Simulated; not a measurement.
**C₂H₇BCl₂O: molecular dynamics (part 2 of 2)**

Continued. System: C₂H₇BCl₂O. Method: UKS B3LYP/STO-3G. It belongs to a series of runs on one base structure; here: dynamics from the start.

Geometry of the input (Å):
```
B  -0.8389  -0.6621  -0.2764
C  0.3453  -1.3681  0.9621
Cl -0.3329  -0.9770  -1.9442
Cl -2.5291  -0.8771  0.1473
H  0.2713  0.0237  0.8092
O  -0.3673  0.9515  0.2135
C  0.3173  1.7798  -0.6962
H  1.4076  -1.2628  0.7358
H  0.1506  -2.4337  0.8222
H  0.1120  -1.1917  2.0125
H  0.6876  2.6444  -0.1424
H  1.1512  1.2589  -1.1726
H  -0.3747  2.1143  -1.4709
```

What the program printed, continued
```
md step   115: t =    57.50 fs  T =  1630.4 K  F+E_penalty+E_count = -29623.96036042 eV  E_kin = 2.318168 eV  conserved = -29621.64219204 eV  (27 SCF iters)
md step   116: t =    58.00 fs  T =  1601.5 K  F+E_penalty+E_count = -29623.91475868 eV  E_kin = 2.277067 eV  conserved = -29621.63769180 eV  (27 SCF iters)
md step   117: t =    58.50 fs  T =  1491.1 K  F+E_penalty+E_count = -29623.75359220 eV  E_kin = 2.120187 eV  conserved = -29621.63340498 eV  (27 SCF iters)
md step   118: t =    59.00 fs  T =  1340.5 K  F+E_penalty+E_count = -29623.53624239 eV  E_kin = 1.906013 eV  conserved = -29621.63022901 eV  (27 SCF iters)
md step   119: t =    59.50 fs  T =  1182.8 K  F+E_penalty+E_count = -29623.30977106 eV  E_kin = 1.681804 eV  conserved = -29621.62796691 eV  (28 SCF iters)
md step   120: t =    60.00 fs  T =  1042.8 K  F+E_penalty+E_count = -29623.10905637 eV  E_kin = 1.482699 eV  conserved = -29621.62635730 eV  (27 SCF iters)
md step   121: t =    60.50 fs  T =   938.2 K  F+E_penalty+E_count = -29622.95935501 eV  E_kin = 1.334008 eV  conserved = -29621.62534748 eV  (28 SCF iters)
md step   122: t =    61.00 fs  T =   880.3 K  F+E_penalty+E_count = -29622.87660814 eV  E_kin = 1.251627 eV  conserved = -29621.62498092 eV  (28 SCF iters)
md step   123: t =    61.50 fs  T =   873.1 K  F+E_penalty+E_count = -29622.86663195 eV  E_kin = 1.241378 eV  conserved = -29621.62525442 eV  (28 SCF iters)
md step   124: t =    62.00 fs  T =   913.6 K  F+E_penalty+E_count = -29622.92512772 eV  E_kin = 1.299014 eV  conserved = -29621.62611335 eV  (28 SCF iters)
md step   125: t =    62.50 fs  T =   992.3 K  F+E_penalty+E_count = -29623.03854322 eV  E_kin = 1.410942 eV  conserved = -29621.62760172 eV  (27 SCF iters)
md step   126: t =    63.00 fs  T =  1092.8 K  F+E_penalty+E_count = -29623.18373700 eV  E_kin = 1.553738 eV  conserved = -29621.62999892 eV  (27 SCF iters)
md step   127: t =    63.50 fs  T =  1189.4 K  F+E_penalty+E_count = -29623.32476317 eV  E_kin = 1.691102 eV  conserved = -29621.63366141 eV  (27 SCF iters)
md step   128: t =    64.00 fs  T =  1246.1 K  F+E_penalty+E_count = -29623.40984404 eV  E_kin = 1.771719 eV  conserved = -29621.63812523 eV  (26 SCF iters)
md step   129: t =    64.50 fs  T =  1224.7 K  F+E_penalty+E_count = -29623.38185666 eV  E_kin = 1.741330 eV  conserved = -29621.64052684 eV  (25 SCF iters)
md step   130: t =    65.00 fs  T =  1116.3 K  F+E_penalty+E_count = -29623.22283183 eV  E_kin = 1.587157 eV  conserved = -29621.63567441 eV  (26 SCF iters)
md step   131: t =    65.50 fs  T =   983.7 K  F+E_penalty+E_count = -29623.02200464 eV  E_kin = 1.398702 eV  conserved = -29621.62330302 eV  (25 SCF iters)
md step   132: t =    66.00 fs  T =   946.2 K  F+E_penalty+E_count = -29622.96188535 eV  E_kin = 1.345336 eV  conserved = -29621.61654979 eV  (25 SCF iters)
md step   133: t =    66.50 fs  T =  1061.8 K  F+E_penalty+E_count = -29623.13500616 eV  E_kin = 1.509696 eV  conserved = -29621.62531040 eV  (25 SCF iters)
md step   134: t =    67.00 fs  T =  1252.7 K  F+E_penalty+E_count = -29623.41890590 eV  E_kin = 1.781129 eV  conserved = -29621.63777692 eV  (26 SCF iters)
md step   135: t =    67.50 fs  T =  1395.8 K  F+E_penalty+E_count = -29623.62657209 eV  E_kin = 1.984603 eV  conserved = -29621.64196914 eV  (26 SCF iters)
md step   136: t =    68.00 fs  T =  1433.2 K  F+E_penalty+E_count = -29623.67710336 eV  E_kin = 2.037850 eV  conserved = -29621.63925314 eV  (26 SCF iters)
md step   137: t =    68.50 fs  T =  1377.9 K  F+E_penalty+E_count = -29623.59391123 eV  E_kin = 1.959192 eV  conserved = -29621.63471876 eV  (26 SCF iters)
md step   138: t =    69.00 fs  T =  1269.8 K  F+E_penalty+E_count = -29623.43636158 eV  E_kin = 1.805437 eV  conserved = -29621.63092483 eV  (26 SCF iters)
md step   139: t =    69.50 fs  T =  1146.9 K  F+E_penalty+E_count = -29623.25899658 eV  E_kin = 1.630688 eV  conserved = -29621.62830879 eV  (27 SCF iters)
md step   140: t =    70.00 fs  T =  1037.1 K  F+E_penalty+E_count = -29623.10128522 eV  E_kin = 1.474597 eV  conserved = -29621.62668867 eV  (28 SCF iters)
md step   141: t =    70.50 fs  T =   958.2 K  F+E_penalty+E_count = -29622.98834060 eV  E_kin = 1.362464 eV  conserved = -29621.62587636 eV  (27 SCF iters)
md step   142: t =    71.00 fs  T =   919.3 K  F+E_penalty+E_count = -29622.93288165 eV  E_kin = 1.307144 eV  conserved = -29621.62573774 eV  (28 SCF iters)
md step   143: t =    71.50 fs  T =   922.0 K  F+E_penalty+E_count = -29622.93710775 eV  E_kin = 1.311014 eV  conserved = -29621.62609361 eV  (28 SCF iters)
md step   144: t =    72.00 fs  T =   962.5 K  F+E_penalty+E_count = -29622.99529799 eV  E_kin = 1.368518 eV  conserved = -29621.62677984 eV  (27 SCF iters)
md step   145: t =    72.50 fs  T =  1032.8 K  F+E_penalty+E_count = -29623.09630586 eV  E_kin = 1.468498 eV  conserved = -29621.62780743 eV  (26 SCF iters)
md step   146: t =    73.00 fs  T =  1121.1 K  F+E_penalty+E_count = -29623.22361618 eV  E_kin = 1.594087 eV  conserved = -29621.62952955 eV  (26 SCF iters)
md step   147: t =    73.50 fs  T =  1208.4 K  F+E_penalty+E_count = -29623.35075409 eV  E_kin = 1.718117 eV  conserved = -29621.63263756 eV  (26 SCF iters)
md step   148: t =    74.00 fs  T =  1262.6 K  F+E_penalty+E_count = -29623.43287252 eV  E_kin = 1.795277 eV  conserved = -29621.63759541 eV  (26 SCF iters)
md step   149: t =    74.50 fs  T =  1238.7 K  F+E_penalty+E_count = -29623.40416195 eV  E_kin = 1.761257 eV  conserved = -29621.64290487 eV  (26 SCF iters)
these checks for a lower state are left out or cut short: starts, cluster_reference, orbital_swaps, neighbouring_geometries, increment
648 factors; integrals over basis functions are off by at most 3.9e-5 eV
mean field -29623.20692708 eV, -1088.6327752393 hartree, gradient 1.6e-5 eV, S^2 0.000000; 0 other end points of the search recorded, 0 dependent functions left out
the calculation of the forces begins
reference -29623.20715350 eV, -1088.6327835602 hartree; 33, 33 occupied and 12, 12 virtual orbitals, 648 factors
648 factors; integrals over basis functions are off by at most 3.9e-5 eV
mean field evaluation 1184: about -29623.2069 eV, gradient 1.5e-3 eV
mean field -29623.20692708 eV, -1088.6327752393 hartree, gradient 1.6e-5 eV, S^2 0.000000; 1 other end points of the search recorded, 0 dependent functions left out
the calculation of the forces begins
reference -29623.20715350 eV, -1088.6327835602 hartree; 33, 33 occupied and 12, 12 virtual orbitals, 648 factors
md step   150: t =    75.00 fs  T =  1100.1 K  F+E_penalty+E_count = -29623.20692708 eV  E_kin = 1.564223 eV  conserved = -29621.64270445 eV  (23 SCF iters)
```

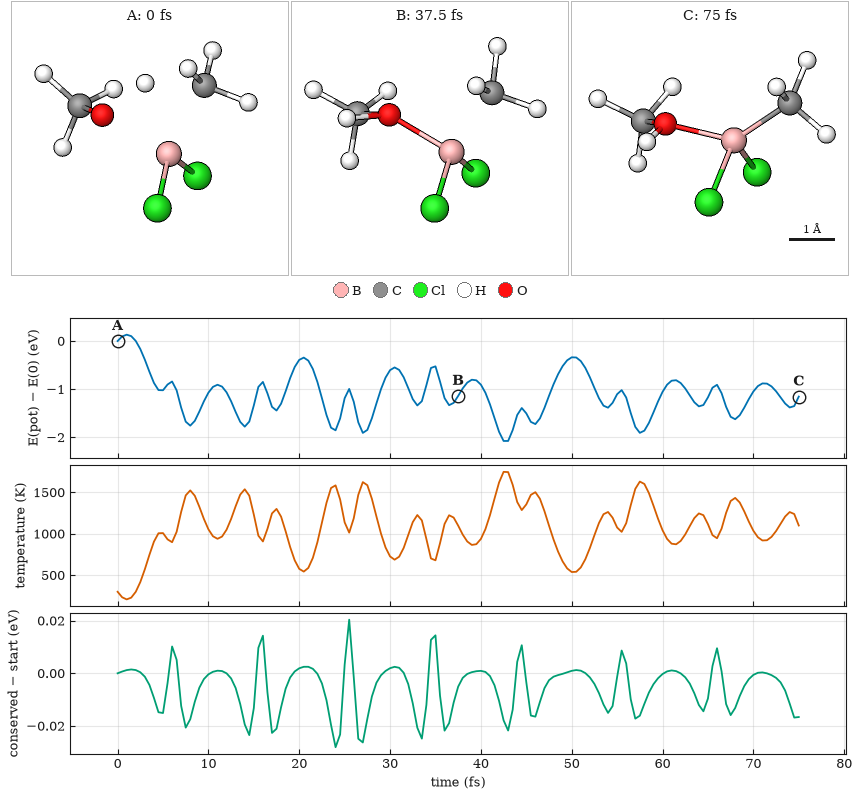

*Frames of the molecular dynamics (ball-and-stick, seen at a tilt) above the curves, on which the letters mark them.*

The trajectory kept here has 151 frames over 75 fs. The temperature starts at 300 K, ranges from 208 to 1748 K and averages 1136 K over the second half. The potential energy ends 1.154 eV below its first value. The conserved quantity stays within 0.048 eV. After an unweighted best fit of the last frame on the first, the root-mean-square displacement is 0.66 Å, and H5 has moved furthest (1.75 Å).

```
Total energy: -29623.20715350 eV, -1088.6327835602 hartree
Atom 0 at    -0.578456    -0.700735    -0.003198 Å, force     0.346446    -0.419698    -3.063907 eV/Å
Atom 1 at     0.184606    -1.885684     0.792578 Å, force     1.157073     1.556413     1.813094 eV/Å
Atom 2 at    -0.178230    -0.935766    -1.920644 Å, force    -0.161213    -0.015145     1.117950 eV/Å
Atom 3 at    -2.422697    -0.656213     0.235984 Å, force    -1.866504    -1.291562     0.712033 eV/Å
Atom 4 at    -1.396874     1.054746     0.623568 Å, force    -4.218521     1.762768     1.073003 eV/Å
Atom 5 at    -0.583431     0.895067     0.165505 Å, force     6.715944    -2.175174    -2.118519 eV/Å
Atom 6 at     0.023968     1.703003    -0.937598 Å, force    -0.216757     2.805628     1.947495 eV/Å
Atom 7 at     1.313284    -1.984811     0.875492 Å, force    -1.182175     0.594211    -1.069044 eV/Å
Atom 8 at    -0.210819    -2.820087     0.390870 Å, force    -0.174681    -0.325184     0.120489 eV/Å
Atom 9 at    -0.082589    -1.763233     1.857406 Å, force    -0.437245    -0.654108     0.035323 eV/Å
Atom 10 at     0.114675     2.750198    -0.488444 Å, force    -0.268366    -0.884231    -0.562618 eV/Å
Atom 11 at     1.050029     1.306958    -0.959408 Å, force     0.103355    -0.202901    -0.815092 eV/Å
Atom 12 at    -0.516282     1.783362    -1.924729 Å, force     0.202643    -0.751017     0.809794 eV/Å
Dipole moment:     0.316966     1.099113     0.464920 e Å
```

Trajectory as extended XYZ (Å, eV, eV/Å), 8 of the 151 frames kept, from step=0 to step=150
```
13
Properties=species:S:1:pos:R:3:forces:R:3 step=0 time_fs=0.0 energy=-29622.05263 temperature=300.0
B    -0.8389   -0.6621   -0.2764    2.5379   1.8444   2.0783
C     0.3453   -1.3681    0.9621   -1.3013  -0.1973  -1.2815
Cl   -0.3329   -0.9770   -1.9442    0.5393  -0.4321  -1.4788
Cl   -2.5291   -0.8771    0.1473   -1.7731  -0.3249   0.5623
H     0.2713    0.0237    0.8092   -1.2514   3.9573  -1.6891
O    -0.3673    0.9515    0.2135   -1.0026  -5.8820   3.2572
C     0.3173    1.7798   -0.6962    1.2401   0.6427  -1.1463
H     1.4076   -1.2628    0.7358    0.5758  -0.0006   0.1136
H     0.1506   -2.4337    0.8222   -0.2404  -0.4643  -0.2181
H     0.1120   -1.1917    2.0125    0.0993   0.0386   0.5881
H     0.6876    2.6444   -0.1424    0.3331   0.6452   0.2302
H     1.1512    1.2589   -1.1726    0.6444  -0.1079  -0.4841
H    -0.3747    2.1143   -1.4709   -0.4009   0.2808  -0.5320
13
Properties=species:S:1:pos:R:3:forces:R:3 step=21 time_fs=10.5 energy=-29623.00484 temperature=970.1
B    -0.7673   -0.6268   -0.2041    2.0503  -2.2594   1.4767
C     0.2328   -1.3677    0.9489   -1.0941  -0.6463  -1.1382
Cl   -0.3088   -0.9591   -1.9907   -0.0224   0.2460   0.3376
Cl   -2.5386   -0.8794    0.1834   -0.5408   0.2923  -0.0596
H     0.6695    0.7829    0.9247   -5.4840  -0.6873  -2.5388
O    -0.3791    0.8250    0.2195    6.2332   2.8512   2.8745
C     0.3265    1.7859   -0.7429   -0.8557  -0.9649  -0.1583
H     1.2769   -1.0881    0.8579    0.8713   0.2562  -0.6079
H     0.2139   -2.4638    0.8847   -0.1073  -0.0689   0.1078
H    -0.0216   -1.0815    1.9712   -0.6440  -0.0324   0.3012
H     0.6138    2.6486   -0.1542    0.2059   0.7839   0.5351
H     1.2064    1.3082   -1.2077   -0.0221  -0.1602  -0.1086
H    -0.4169    2.0516   -1.4772   -0.5902   0.3899  -1.0215
13
Properties=species:S:1:pos:R:3:forces:R:3 step=43 time_fs=21.5 energy=-29622.63298 temperature=709.4
B    -0.6162   -0.7073   -0.0958   -4.3161   1.5335  -4.6005
C     0.1422   -1.4258    0.9332    0.7951  -2.6273   2.2013
Cl   -0.2817   -0.9338   -2.0274   -0.0020   0.2846   1.9724
Cl   -2.5635   -0.8752    0.2209    1.4576   0.3712  -0.3458
H    -0.0174    1.0123    1.4135   -0.9353  -0.4978  -6.1318
O    -0.2995    0.8349    0.2033    0.2964   0.9080   4.2595
C     0.2820    1.8022   -0.8145    0.9221  -1.6713   1.0467
H     1.1324   -1.0493    0.8426    1.8713   0.0904   0.7919
H     0.1574   -2.5309    0.9214   -0.0741   0.4039  -0.2384
H    -0.3628   -1.1217    1.8554    0.6608  -0.1182   0.7816
H     0.5401    2.6852   -0.2500    0.3189   1.0708   0.3893
H     1.1777    1.3142   -1.2677   -0.1487   0.2816   0.1385
H    -0.4360    2.0149   -1.6051   -0.8460  -0.0295  -0.2650
13
Properties=species:S:1:pos:R:3:forces:R:3 step=64 time_fs=32.0 energy=-29623.02937 temperature=984.1
B    -0.7545   -0.7131   -0.2635    2.3631  -0.3672   4.3893
C     0.1895   -1.5671    1.0545   -2.5349  -0.3222  -2.0841
Cl   -0.2572   -0.9022   -2.0126   -0.2039  -0.1860   0.0530
Cl   -2.5507   -0.8596    0.2454    0.3535   0.3722  -0.6242
H    -0.5683    1.3188    1.1426    1.1993  -1.8977  -4.3992
O    -0.2475    0.8682    0.1334   -2.0905  -0.7515   5.9404
C     0.2349    1.8028   -0.8157    0.4304   0.4974  -2.2002
H     1.2347   -1.4116    1.2531    1.2977   0.6076  -0.9895
H     0.0637   -2.6468    0.8068    0.1457   0.4225   0.3540
H    -0.2268   -1.4207    2.0643   -0.8374   0.1211  -0.3292
H     0.4612    2.7863   -0.4286    0.1249   0.8095   0.8610
H     1.1493    1.3750   -1.2883   -0.2514   0.1583   0.0019
H    -0.5775    1.8722   -1.5463    0.0036   0.5361  -0.9731
13
Properties=species:S:1:pos:R:3:forces:R:3 step=86 time_fs=43.0 energy=-29624.12886 temperature=1744.9
B    -0.7110   -0.7549   -0.1116    1.6467  -0.9226  -0.3581
C     0.1342   -1.6898    1.0266   -1.6000   0.5799  -2.1451
Cl   -0.2386   -0.8740   -1.9832   -0.3313  -0.4635   1.1100
Cl   -2.5255   -0.8314    0.2535   -0.1887   0.4276  -0.1980
H    -1.0295    1.2823    0.5208   -1.7361   0.6392   1.1842
O    -0.2584    0.8115    0.1304    1.3490   0.5467  -1.7724
C     0.1978    1.8741   -0.9352    0.2023  -1.6103   0.9247
H     1.1953   -1.4378    0.9874    0.2792   0.1290   0.6742
H     0.0369   -2.7689    0.7938    0.0000   0.3555  -0.1873
H    -0.3832   -1.5523    1.9893    0.7522   0.2456   0.2145
H     0.3308    2.7563   -0.2844    0.0984   0.3151  -0.2754
H     1.1583    1.5230   -1.3693   -0.1330   0.0086   0.3393
H    -0.5075    2.0468   -1.7781   -0.3388  -0.2507   0.4893
13
Properties=species:S:1:pos:R:3:forces:R:3 step=107 time_fs=53.5 energy=-29623.39560 temperature=1236.2
B    -0.5438   -0.8161   -0.0329   -2.5025   2.6493  -5.0824
C     0.0499   -1.7622    0.9051    4.0721  -0.6720   3.1647
Cl   -0.2296   -0.8631   -1.9268    0.0839  -1.0103   0.6428
Cl   -2.5042   -0.7884    0.2546    0.6877   0.6546  -0.1979
H    -1.3798    0.7960    0.1169    0.4791   1.5963   0.2469
O    -0.3123    0.8373    0.1218   -1.2922  -0.2394  -0.0789
C     0.1570    1.8508   -0.9825   -0.9001  -0.0559   1.8211
H     1.1249   -1.4826    0.9623    0.1589  -0.7565  -0.3406
H    -0.0275   -2.8162    0.6407   -0.1984  -0.2540   0.0038
H    -0.2193   -1.5700    1.9526   -0.8036  -0.4453  -0.0005
H     0.2464    2.8013   -0.3937   -0.0246  -0.3889  -0.1729
H     1.1588    1.5930   -1.3641   -0.1357  -0.4843  -0.1504
H    -0.6147    2.0206   -1.7722    0.3753  -0.5935   0.1443
13
Properties=species:S:1:pos:R:3:forces:R:3 step=129 time_fs=64.5 energy=-29623.38186 temperature=1224.7
B    -0.5439   -0.7188   -0.2308   -0.5753  -1.3183   6.8864
C     0.1805   -1.8652    0.9120   -1.0998   1.1168  -2.2579
Cl   -0.2146   -0.8841   -1.8729    1.0773  -1.1911  -4.9022
Cl   -2.4641   -0.7213    0.2480    0.3840  -0.0372  -0.3790
H    -1.4297    1.0614    0.1098   -1.9225   0.2076   0.7367
O    -0.4525    0.8772    0.1157    1.9281  -0.5861   0.9108
C     0.0875    1.7687   -0.9145   -0.5509   0.9687  -1.8043
H     1.2956   -2.0345    0.9655   -1.1027   0.8219   0.1675
H    -0.2313   -2.7935    0.5048    0.1421  -0.5143  -0.3851
H    -0.3525   -1.8273    1.8740    0.7584   0.6398   0.3376
H     0.1747    2.8390   -0.5502   -0.0844  -1.1185  -0.1273
H     1.0162    1.3526   -1.3176    0.7410   0.1126   0.4959
H    -0.6213    1.6519   -1.7791    0.3047   0.8979   0.3209
13
Properties=species:S:1:pos:R:3:forces:R:3 step=150 time_fs=75.0 energy=-29623.20693 temperature=1100.1
B    -0.5785   -0.7007   -0.0032    0.3464  -0.4197  -3.0639
C     0.1846   -1.8857    0.7926    1.1571   1.5564   1.8131
Cl   -0.1782   -0.9358   -1.9206   -0.1612  -0.0151   1.1180
Cl   -2.4227   -0.6562    0.2360   -1.8665  -1.2916   0.7120
H    -1.3969    1.0547    0.6236   -4.2185   1.7628   1.0730
O    -0.5834    0.8951    0.1655    6.7159  -2.1752  -2.1185
C     0.0240    1.7030   -0.9376   -0.2168   2.8056   1.9475
H     1.3133   -1.9848    0.8755   -1.1822   0.5942  -1.0690
H    -0.2108   -2.8201    0.3909   -0.1747  -0.3252   0.1205
H    -0.0826   -1.7632    1.8574   -0.4372  -0.6541   0.0353
H     0.1147    2.7502   -0.4884   -0.2684  -0.8842  -0.5626
H     1.0500    1.3070   -0.9594    0.1034  -0.2029  -0.8151
H    -0.5163    1.7834   -1.9247    0.2026  -0.7510   0.8098
```

Key numbers

- outcome: finished
- mean temperature over the second half: 1136 K
- trajectory: 150 steps, 75 fs
- ensemble: nve
- temperature in the input: 300.0 K
- time step: 0.5 fs
- potential energy (last step): −29623.2072 eV
- mean-field energy (last step): −29623.2072 eV
- largest force (length of the vector) (last step): 7.370 eV/Å
- wall time: 9.4 min
- peak memory: 0.19 GiB

Remarks

So short a trajectory is not equilibrated.

Hardware: one thread of Intel Xeon Platinum 8488C (Sapphire Rapids). The host was shared, and the program was a development build.
